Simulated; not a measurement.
## ScAlN2: Wannier-function calculation

ScAlN2 (P4/mmm, 4 atoms in the cell), computed with maximally localised Wannier functions of r2SCAN bands, plane waves, PAW, no spin polarisation.

The structure was built on a prototype by a generator; it need not be a known phase. The geometry comes from this level: r2SCAN. It belongs to a series of runs on one base structure; here: metal d. Figures and captions count atoms from 1; the log counts them from 0 in places.

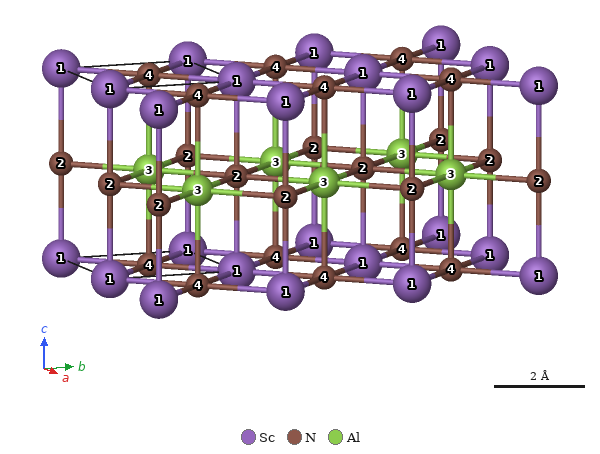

*The structure as given in the input (ball-and-stick view of the cell of the calculation, repeated 2 × 3 × 1, seen slightly off an axis; atoms are numbered from 1 in the order of the input). An atom can appear more than once, as a periodic image.*

Near neighbours in the periodic cell (some may lie outside the picture): Sc has 6 N at 2.15 to 2.16 Å; N has 4 Al at 2.15 Å and 2 Sc at 2.16 Å; Al has 6 N at 2.15 to 2.16 Å; N has 2 Al at 2.16 Å and 4 Sc at 2.15 Å.

**Results in brief**

| quantity | value |
| --- | --- |
| outcome | converged |
| space group (tolerance 0.01 Å) | P4/mmm (123) |
| electrons treated | 24 |
| free energy | −3457.0896 eV |
| total spread of the Wannier functions | 13.702 Å² |
| Fermi energy | 11.828 eV |
| gap on the k-point mesh | 1.12 eV |
| hardware | 4 threads of Arm Neoverse V1, 24 GiB of memory available, shared host |
| wall time | 4.5 s (CPU time 17 s) |
| peak memory | 0.42 GiB |

**Input file**
```yaml
crystal:
  lattice:
    - [3.0446085499, 0.0, 0.0]
    - [0.0, 3.0446085499, 0.0]
    - [0.0, 0.0, 4.3189807773]
  atoms:
    - { symbol: Sc, position: [0.0, 0.0, 0.0] }
    - { symbol: "N", position: [0.0, 0.0, 0.5] }
    - { symbol: Al, position: [0.5, 0.5, 0.5] }
    - { symbol: "N", position: [0.5, 0.5, 0.0] }
kpoints:
  mp_grid: { grid: [6, 6, 6] }
  band_path:
    path:
      - [[0.0, 0.0, 0.0], [1.646397458882e-51, 0.5, 0.0], [0.5, 0.5, 0.0], [0.0, 0.0, 0.0], [0.0, 0.0, 0.5], [1.646397458882e-51, 0.5, 0.5], [0.5, 0.5, 0.5], [0.0, 0.0, 0.5]]
      - [[1.646397458882e-51, 0.5, 0.0], [1.646397458882e-51, 0.5, 0.5]]
      - [[0.5, 0.5, 0.0], [0.5, 0.5, 0.5]]
    npoints: 10
hamiltonian:
  xc: r2scan
scf:
  occupations: { method: fixed }
  n_extra_bands: 6
output:
  forces: false
  stress: false
  eigenvalues: true
  wannier:
    kmesh: [6, 6, 4]
    projections: [{ species: Sc, l: d, shell: 3 }]
    minimise: true
    write_hr: true
    conv_tol: 1.0e-08
    max_iter: 3000
  write_density: true
  write_potential: true
  elf: true
  volumetric_format: npy
```

**File wannier.win**
```
! dft wannier90 interface
! projections by site (counted from 0) and shell: 0 3D
! states of the run's bands (counted from 1): combinations of 13-20
! their least projectability: 0.3721
num_bands = 5
num_wann  = 5
num_iter  = 2000
conv_tol = 1e-8
conv_window = 5
guiding_centres = true
write_hr = true

begin unit_cell_cart
Ang
             3.0446085499                      0.0                      0.0
                      0.0             3.0446085499                      0.0
                      0.0                      0.0             4.3189807773
end unit_cell_cart

begin atoms_frac
Sc                       0.0                      0.0                      0.0
N                        0.0                      0.0                      0.5
Al                       0.5                      0.5                      0.5
N                        0.5                      0.5                      0.0
end atoms_frac

mp_grid = 6 6 4
```

Launch command:
```bash
dft run input.yaml --threads 4 --pin off --max-ram 3686MiB --backend cpu --events-out ev --progress --plain --runs-dir out
```

**What the program printed**
```
scf.n_extra_bands = 6 over 12 filled bands (N_el = 24.0): the run solves 18 bands
Engine: dft, aarch64-unknown-linux-gnu
Pseudopotentials: kind: paw
Pseudopotential: Sc, paw, valence charge 11, recommended cutoff 500 eV (meta_gga), Sc.paw
Pseudopotential: N, paw, valence charge 5, recommended cutoff 500 eV (meta_gga), N.paw
Pseudopotential: Al, paw, valence charge 3, recommended cutoff 500 eV (meta_gga), Al.paw
Functional definition: r2SCAN
  parameter k0 = 0.174
  parameter k1 = 0.065
  parameter a1 = 4.9479
  exchange = r2scan_x(k0 = k0, k1 = k1, a1 = a1)
  correlation = r2scan_c
Crystal: 4 atoms, lattice volume = 40.035 Å³
Basis set: ecut = 500 eV, 1023 PW (Γ), exchange–correlation on 96×96×128 points (64 copies of the dense FFT grid, shifted against one another)
Bands: 18, of which v1, the nominal top of the filled ones, is band 12 counted from 1 (11 counted from 0)
Symmetry: 16 space group operations
Space group: P4/mmm (ITA 123), of the structure as read, at distance tolerance 3.4e-5 Å
k-points: 40 of 216
Non-local potential: Sc, projectors of the file, l = 0: 3, l = 1: 2, l = 2: 3, l = 3: 1
Non-local potential: N, projectors of the file, l = 0: 2, l = 1: 2, l = 2: 1
Non-local potential: Al, projectors of the file, l = 0: 2, l = 1: 2, l = 2: 1
PAW form: soft (Blöchl's): semilocal exchange-correlation on the pseudo side does not see the compensation charge
PAW frozen core: Sc, regenerated for the run's functional (the file was generated under x = pbe(κ = 0.804, μ = 0.2195149727645171), c = pbe(β = 0.06672455060314922))
PAW frozen core: N, regenerated for the run's functional (the file was generated under x = pbe(κ = 0.804, μ = 0.2195149727645171), c = pbe(β = 0.06672455060314922))
PAW frozen core: Al, regenerated for the run's functional (the file was generated under x = pbe(κ = 0.804, μ = 0.2195149727645171), c = pbe(β = 0.06672455060314922))
PAW one-centre angular grid: Sc, 590 points (default); XC on 160 Gauss nodes
PAW one-centre angular grid: N, 302 points (default); XC on 160 Gauss nodes
PAW one-centre angular grid: Al, 302 points (default); XC on 160 Gauss nodes
Initial density: superposition of atomic densities (neutral atoms: chi_scale 0, normalization atom), corrected by the library's trained network
Initial wavefunctions: pseudopotential atomic-orbital guess
Functional: x = r2scan, c = r2scan; τ floored in thin density (d = 2e-4 eV/Å³)
SCF iter   1: F=—  HF=-3456.907182 eV  |F-HF|=—  |Δ(HF+E_count)|=         —  Δρ=1.27e-2  dr2=7.15e-2  dr2_τ=2.58e-1  ethr=1.77e-3  ⟨swp⟩=4.2  Hψ=3195  notcnv=0  defer=117
preconditioner: auto → none  [insulator: Δε(μ)=1.249 eV  Ē_g=12.125 eV  n_scr=6 (ndim 8)  ℏωp=23.5 eV  f_vac=0.000  ε∞_Penn≈4.7]
SCF iter   2: F=—  HF=-3457.090478 eV  |F-HF|=—  |Δ(HF+E_count)|=   1.83e-1  Δρ=7.82e-3  dr2=1.37e-2  dr2_τ=3.45e-3  ethr=2.98e-4  ⟨swp⟩=2.0  Hψ=1519  notcnv=0  defer=144
SCF iter   3: F=—  HF=-3457.089346 eV  |F-HF|=—  |Δ(HF+E_count)|=   1.13e-3  Δρ=3.52e-3  dr2=3.26e-3  dr2_τ=2.57e-4  ethr=5.72e-5  ⟨swp⟩=2.0  Hψ=1034  notcnv=0  defer=159
SCF iter   4: F=—  HF=-3457.089898 eV  |F-HF|=—  |Δ(HF+E_count)|=   5.52e-4  Δρ=1.86e-3  dr2=1.48e-3  dr2_τ=1.70e-4  ethr=1.36e-5  ⟨swp⟩=2.0  Hψ=1041  notcnv=0  defer=160
SCF iter   5: F=—  HF=-3457.089589 eV  |F-HF|=—  |Δ(HF+E_count)|=   3.09e-4  Δρ=5.69e-4  dr2=1.47e-4  dr2_τ=1.12e-5  ethr=6.15e-6  ⟨swp⟩=2.0  Hψ=995  notcnv=0  defer=160
SCF iter   6: F=—  HF=-3457.089554 eV  |F-HF|=—  |Δ(HF+E_count)|=   3.50e-5  Δρ=7.66e-5  dr2=1.03e-6  dr2_τ=5.37e-7  ethr=6.10e-7  ⟨swp⟩=2.0  Hψ=958  notcnv=0  defer=52
SCF iter   7: F=—  HF=-3457.089557 eV  |F-HF|=—  |Δ(HF+E_count)|=   2.70e-6  Δρ=3.67e-5  dr2=3.17e-7  dr2_τ=2.60e-8  ethr=4.30e-9  ⟨swp⟩=2.0  Hψ=954  notcnv=0  defer=49
SCF iter   8: F=-3457.089557 eV  HF=-3457.089557 eV  |F-HF|=1.51e-9  |Δ(HF+E_count)|=   3.13e-7  Δρ=3.89e-6  dr2=4.64e-9  dr2_τ=4.09e-10  ethr=4.17e-10  ⟨swp⟩=7.6  Hψ=2715  notcnv=0
SCF 1 converged in 8 iterations: F = -3457.089557 eV  dr2 = 4.64e-9
  greatest PAW one-centre occupation: 1.001 electrons in one spin orbital (limit 2), on the Sc atom at site 0 (counted from 0), in its partial waves of l = 1
```

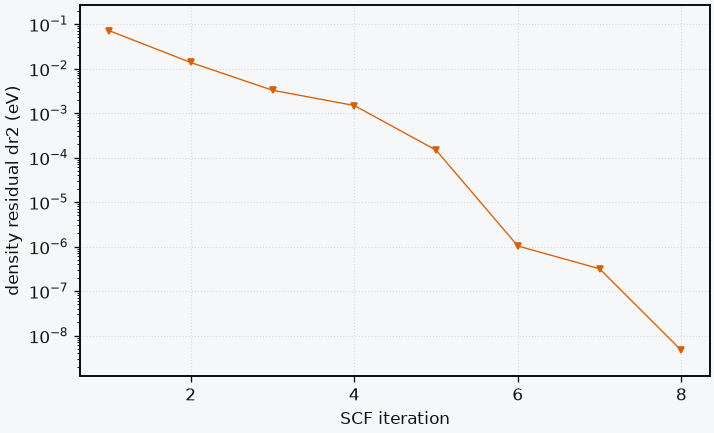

*Convergence of the self-consistent field: density residual dr2 against the SCF iteration.*

The residual falls at every step.

```
NSCF: frozen V_eff on 93 k-points
NSCF: frozen V_eff on 34 k-points
the Wannier pass solved 34 of the 144 points of its mesh, and has the states at the others by symmetry: states obtained by the crystal's operations at points that were solved too leave a residual of 2.66e-13 eV (read by the count's bands and the next), within 6.67e-6 eV
NSCF: frozen V_eff on 34 k-points
the Wannier pass solved 34 of the 144 points of its mesh, and has the states at the others by symmetry: states obtained by the crystal's operations at points that were solved too leave a residual of 3.22e-13 eV (read by the count's bands and the next), within 6.67e-6 eV
NSCF: frozen V_eff on 34 k-points
the Wannier pass solved 34 of the 144 points of its mesh, and has the states at the others by symmetry: states obtained by the crystal's operations at points that were solved too leave a residual of 2.66e-13 eV (read by the count's bands and the next), within 6.67e-6 eV
SCF converged after 8 iterations
Free energy (F): -3457.089557 eV
Harris-Foulkes:  -3457.089557 eV  (|F-HF|=1.51e-9)
Internal energy: -3457.089557 eV  (E = F + TS)
E sigma→0 (E₀):  -3457.089557 eV
Fermi energy:    11.828403 eV
--- Per-component energies (eV) ---
  E_band       = -76.682854
  E_kinetic    = 558.428987
  E_local      = -1134.357778  (includes V_loc(G=0)·N_el)
  E_nonlocal   = 175.922949
  E_hartree    = 407.706945
  E_xc         = -262.350501
  E_vxc        = -350.634158  (∫ρ·V_xc dr)
  E_paw        = -1693.532174  (= ΣΔE_a)
  E_vpaw       = -162.142454  (= ΣTr[D̂ρ^β])
  E_aug_tail   = 0.000049  (compensation charges beyond the density's cutoff)
  E_vtau       = 20.686093  (kinetic-family band-sum trace: ∫τ·v_τ [+ j·A + Jᵃ·Aᵃ] dr)
  E_ewald      = -1508.550306
  E_core_change = -0.357729  (= ΣΔE_core)
  E_smearing   = -0.000000  (= −TS)
  E_closure    = -0.000000  (closes the sum)
  Σ components = -3457.089557   (vs F -3457.089557, Δ=0.00e0)
--- Band table (eV; the first three rows and the last of 40) ---
  k-point 0: bands = ["-37.8538", "-15.6634", "-15.3787", "-15.3787", "-4.6489", "-2.3001", "6.5353", "9.6501", "9.6501", "11.7841", "11.8284", "11.8284", "12.9520", "14.8966", "16.2103", "16.2103", "16.9281", "17.6768"]
  k-point 1: bands = ["-37.8535", "-15.6853", "-15.3781", "-15.3781", "-4.4587", "-2.4037", "6.5831", "9.6331", "9.6331", "10.8059", "11.6792", "11.6792", "13.0148", "15.5400", "16.5639", "16.5639", "16.9356", "18.3082"]
  k-point 2: bands = ["-37.8529", "-15.7285", "-15.3770", "-15.3770", "-3.9658", "-2.7275", "6.8955", "9.1292", "9.5955", "9.5955", "11.4323", "11.4323", "13.1494", "16.8477", "16.9506", "17.2587", "17.2587", "19.1095"]
  k-point 39: bands = ["-37.7421", "-15.7987", "-15.7987", "-15.6084", "-2.5267", "-1.5289", "6.0704", "6.0704", "7.6618", "8.9214", "9.5508", "9.5508", "16.2689", "16.2689", "18.2424", "18.5903", "19.0854", "19.9227"]
Wannier search: line search 1 of at most 3000: gauge-dependent spread (as the search counts it) 0.3001211 Å², largest recent change 3.8e-2 Å² and fall left 5.6e-5 Å² against conv_tol 1.0e-8 Å², 0 stops escaped
```

**File rho_z.tsv**
```
# z_ang	rho[e/angstrom^3]
# format = dft-planar-average/11
# lattice	3.044608550	0.000000000	0.000000000
# lattice	0.000000000	3.044608550	0.000000000
# lattice	0.000000000	0.000000000	4.318980777
# sites	4
# site	21	0.000000000	0.000000000	0.000000000
# site	7	0.000000000	0.000000000	2.159490389
# site	13	1.522304275	1.522304275	2.159490389
# site	7	1.522304275	1.522304275	0.000000000
0.000000	1.589470e0
0.134968	1.513666e0
0.269936	1.299824e0
0.404904	9.962974e-1
0.539873	6.859624e-1
0.674841	4.441293e-1
0.809809	2.955400e-1
0.944777	2.235386e-1
1.079745	2.008276e-1
1.214713	2.088553e-1
1.349681	2.411705e-1
1.484650	2.973782e-1
1.619618	3.789818e-1
1.754586	4.801890e-1
1.889554	5.747206e-1
2.024522	6.317018e-1
2.159490	6.479881e-1
2.294459	6.317018e-1
2.429427	5.747206e-1
2.564395	4.801890e-1
2.699363	3.789818e-1
2.834331	2.973782e-1
2.969299	2.411705e-1
3.104267	2.088553e-1
3.239236	2.008276e-1
3.374204	2.235386e-1
3.509172	2.955400e-1
3.644140	4.441293e-1
3.779108	6.859624e-1
3.914076	9.962974e-1
4.049044	1.299824e0
4.184013	1.513666e0
```

**File v_z.tsv**
```
# z_ang	v_es[eV]	v_tot[eV]
# format = dft-planar-average/11
# xc	r2scan
# density_cutoff_ev	2000
# datasets	Sc=:simpson_from_first_knot:soft:shift=0	N=:simpson_from_first_knot:soft:shift=0	Al=:simpson_from_first_knot:soft:shift=0
# lattice	3.044608550	0.000000000	0.000000000
# lattice	0.000000000	3.044608550	0.000000000
# lattice	0.000000000	0.000000000	4.318980777
# sites	4
# site	21	0.000000000	0.000000000	0.000000000
# site	7	0.000000000	0.000000000	2.159490389
# site	13	1.522304275	1.522304275	2.159490389
# site	7	1.522304275	1.522304275	0.000000000
0.000000	-7.344642e0	-2.379455e1
0.134968	-6.371433e0	-2.264139e1
0.269936	-3.663534e0	-1.940119e1
0.404904	1.509800e-1	-1.449448e1
0.539873	4.165618e0	-8.910931e0
0.674841	7.491318e0	-3.967607e0
0.809809	9.639646e0	-4.802484e-1
0.944777	1.087335e1	1.430097e0
1.079745	1.144136e1	2.238549e0
1.214713	1.120824e1	1.899793e0
1.349681	1.025669e1	3.087190e-1
1.484650	8.605964e0	-2.193370e0
1.619618	6.363011e0	-5.374696e0
1.754586	3.990316e0	-8.778524e0
1.889554	1.906881e0	-1.162902e1
2.024522	4.646684e-1	-1.342659e1
2.159490	-5.327936e-2	-1.405733e1
2.294459	4.646684e-1	-1.342659e1
2.429427	1.906881e0	-1.162902e1
2.564395	3.990316e0	-8.778524e0
2.699363	6.363011e0	-5.374696e0
2.834331	8.605964e0	-2.193370e0
2.969299	1.025669e1	3.087190e-1
3.104267	1.120824e1	1.899793e0
3.239236	1.144136e1	2.238549e0
3.374204	1.087335e1	1.430097e0
3.509172	9.639646e0	-4.802484e-1
3.644140	7.491318e0	-3.967607e0
3.779108	4.165618e0	-8.910931e0
3.914076	1.509800e-1	-1.449448e1
4.049044	-3.663534e0	-1.940119e1
4.184013	-6.371433e0	-2.264139e1
```

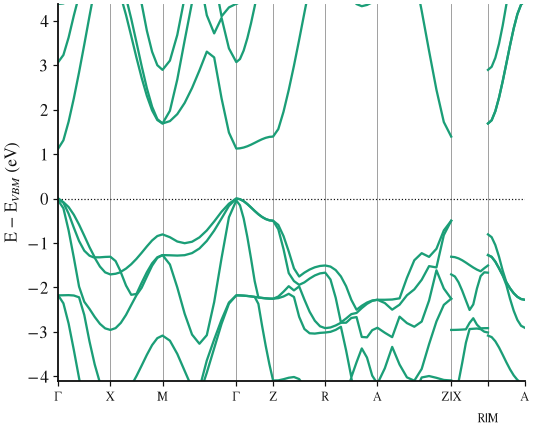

*Band structure along Γ–X–M–Γ–Z–R–A–Z|X–R|M–A, with energies from the valence-band top.*

There is a gap of 1.12 eV on this path, direct, at Γ.

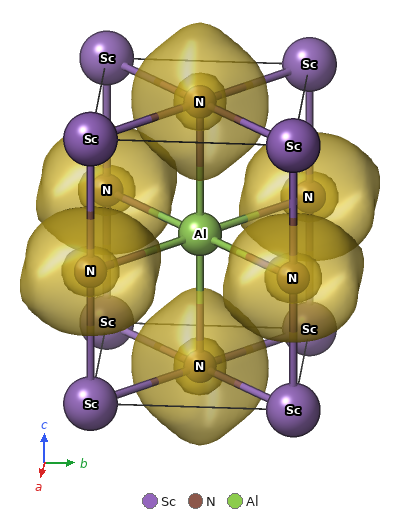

*Isosurface of the ELF at 0.65 (yellow), seen at an oblique angle. Core shells and regions of very low density are left out. Sticks mark near contacts. The outline is the cell set on symmetry axes.*

Values along the shortest contacts: Sc–N (2.15 Å): the ELF is about 0.20 at the midpoint. Al–N (2.15 Å): the ELF is about 0.75 at the midpoint. In a PAW calculation such maps are meaningful between the atoms, not at the nuclei.

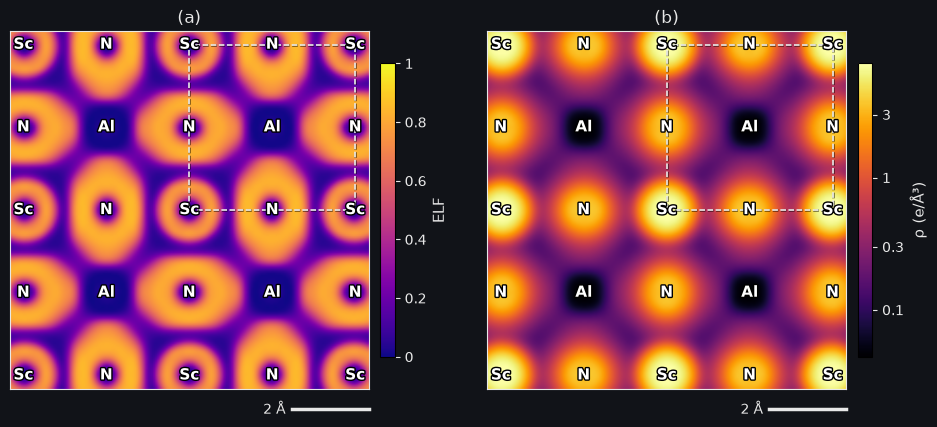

*(a) ELF; (b) valence pseudo-density on the (110) plane of the conventional cell.*

The section cuts through Sc, N and Al sites. Sc–N (2.15 Å): ρ is about 0.5 e/Å³ halfway; the ELF is about 0.20 at the midpoint. Al–N (2.15 Å): ρ at the midpoint is about 0.42 e/Å³; the ELF is about 0.75 at the midpoint. Away from the nuclei the density in this plane falls to 0.16 e/Å³ at its lowest. The strong features right at Sc lie inside the PAW spheres (semicore, d or f shells) and say nothing about bonding.
